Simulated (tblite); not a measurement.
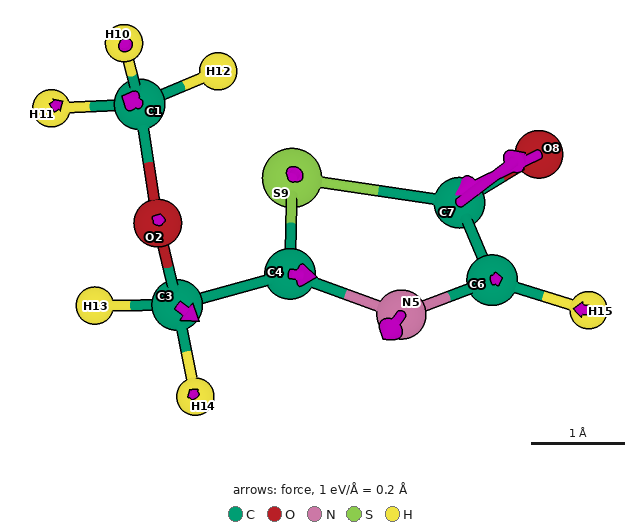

Starting geometry of C$_{5}$H$_{6}$NO$_{2}$S (charge −1) with the computed forces as purple arrows. The picture is a ball-and-stick view, seen at a tilt.

Computed with tblite, GFN2-xTB geometry optimisation, gas phase. 

### Is this structure relaxed? If not, where do the atoms go?

It isn't relaxed: the largest force vector, on O atoms, is 6.68 eV/Å. The final displacements have little in common with the starting forces (cosine between the two patterns 0.28). The energy falls by 24.1 kcal/mol in 86 geometry steps. H11 moves most after the best rigid fit: 0.30 Å. Largest moves by element: H 0.30 Å, O 0.27 Å, S 0.22 Å, N 0.13 Å, C 0.09 Å. Near-neighbour distances that change, for instance: C7–O8 1.398 → 1.226 Å, O2–C3 1.395 → 1.429 Å, N5–C6 1.316 → 1.344 Å, C1–H10 1.117 → 1.090 Å. Bond angles that change, for instance: C6–C7–O8 126.0° → 133.5°, C4–N5–C6 120.1° → 113.5°, O8–C7–S9 128.0° → 121.8°. The run took 0.92 s on 1 thread of Arm Neoverse N1, on a shared host.
